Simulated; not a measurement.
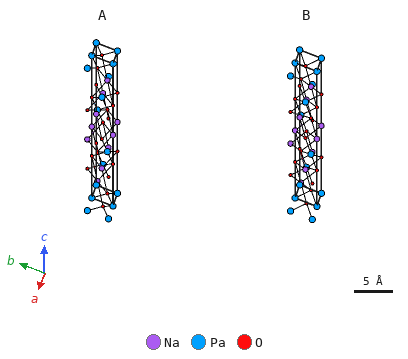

Two geometries of solid NaPaO₂ (built on the NaFeO2 type) (coarse preliminary run), drawn at one scale. One is the start of a relaxation, the other its converged end. Style: ball-and-stick. Shown: the conventional cell (3 times the calculation's cell), repeated 2 × 1 × 1 with one cell outlined, from a free direction. Lengths and directions refer to the drawn axes.

Method: DFT PBEsol, scalar-relativistic, plane waves, PAW. Settings: plane-wave cutoff 420 eV; k-point mesh 6 × 6 × 6; occupations gaussian; smearing width 0.05 eV; collinear spin; cell relaxed at fixed volume; force threshold 0.04 eV/Å; at most 40 steps.

### Which of the two is the end point?

Structure A is the relaxed one. The largest moves relative to the cell, 0.60 Å, are those of O atoms. Pa and Na stay in place. The drawn cell changes at constant volume: a = b 3.741 → 3.644 Å (−2.6 %), c 20.374 → 21.474 Å (+5.4 %). Among the contacts that change: Na–O 2.970 → 3.462 Å, O–Pa 2.551 → 2.262 Å. Bond angles that change, for instance: Pa–O–Pa 94.3° → 107.3°, O–Pa–O 85.7° → 72.7°, O–Pa–O 94.3° → 107.3°. The space group stays R-3m (No. 166). After 5 accepted moves (7 points after the start) the energy has fallen by 376 meV per atom. Largest force component: 1.7 eV/Å at the start, 0.0033 eV/Å at the end. The pressure goes from −17.69 to 0.51 GPa. The SCF was repeated twice at an unchanged geometry on a basis and grid sized afresh for the cell, which shifted the energy by 1.1 meV per atom at most. Cost: 19 s on 4 threads of Arm Neoverse V1, on a shared host, peak memory 0.5 GiB.
